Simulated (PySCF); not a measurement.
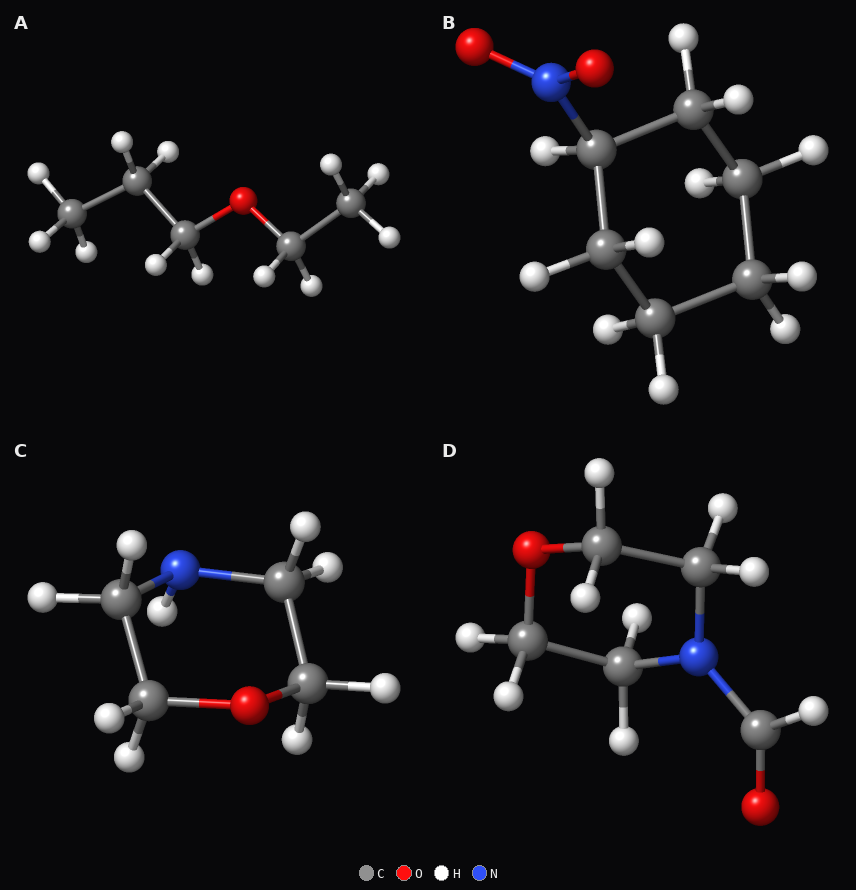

The picture comes from a calculation with PySCF.

```xyz
17
charge 0, multiplicity 1
O     2.7455   -1.1535    0.3851
C     2.1458   -0.1270    0.1637
N     0.8542   -0.0435   -0.2509
C     0.0531   -1.2326   -0.4418
C    -1.2402   -1.0981    0.3446
O    -1.9084    0.0977    0.0291
C    -1.1297    1.2278    0.3139
C     0.1738    1.2090   -0.4723
H     2.6076    0.8843    0.2801
H    -0.1750   -1.3599   -1.5159
H     0.6488   -2.0932   -0.1069
H    -1.0153   -1.1368    1.4300
H    -1.9273   -1.9228    0.1061
H    -0.8996    1.2771    1.3984
H    -1.7290    2.1108    0.0469
H     0.8284    2.0370   -0.1583
H    -0.0460    1.3388   -1.5486
```

Which panel shows the molecule in this file?

Answer. D. The file holds C5H9NO2, `O=CN1CCOCC1`.

Timing: 4 timed runs behind this (inputs of 15 to 20 atoms) took 41 s to 1.9 min of wall time each, on one thread of Arm Neoverse V1 or Arm Neoverse V2. The hosts were shared with other jobs.
